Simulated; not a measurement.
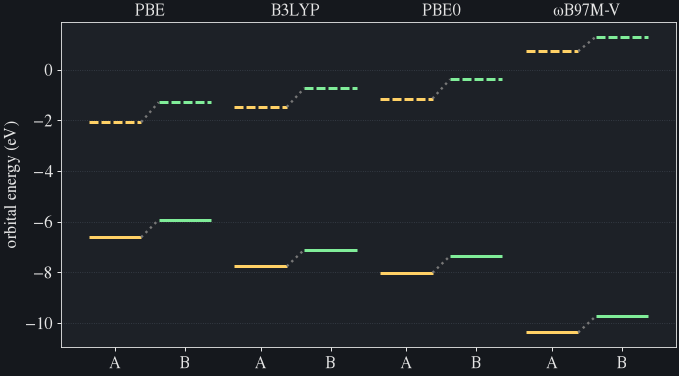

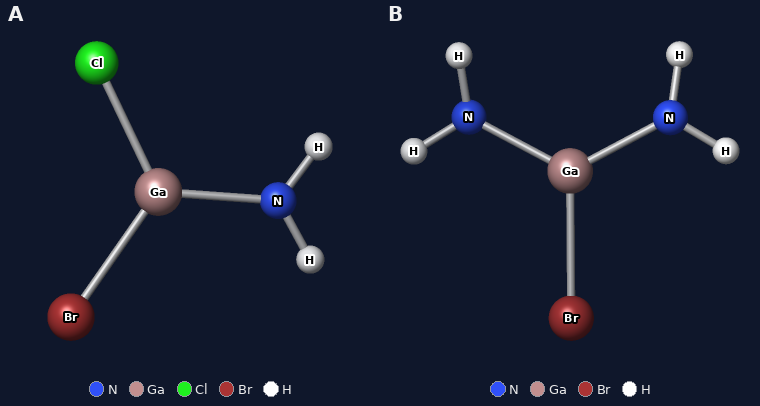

One change: A, GaNH₂BrCl (SMILES [NH2][Ga]([Cl])[Br]), becomes B, GaN₂H₄Br (SMILES [NH2][Ga]([NH2])[Br]). Cl on Ga is replaced by NH₂. HOMO (solid) and LUMO (dashed) computed in def2-TZVPP at PBE0-D4/def2-TZVP geometries, both minima by their frequencies, gas phase. Empty levels above zero depend strongly on the basis.

What does the change do to HOMO and LUMO?

Answer. PBE: the HOMO rises by 0.69 eV, the LUMO rises by 0.78 eV, and the separation goes from 4.55 to 4.64 eV. B3LYP: the HOMO rises by 0.66 eV, the LUMO rises by 0.74 eV, and the separation goes from 6.29 to 6.37 eV. PBE0: the HOMO rises by 0.66 eV, the LUMO rises by 0.76 eV, and the separation goes from 6.88 to 6.97 eV. ωB97M-V: the HOMO rises by 0.64 eV, the LUMO rises by 0.56 eV, and the separation goes from 11.10 to 11.03 eV.

Do the functionals agree on the effect?

Answer. They agree on the direction for both levels; the HOMO shift lies between 0.64 and 0.69 eV and the LUMO shift between 0.56 and 0.78 eV, while the separations themselves differ by up to 6.6 eV between functionals.
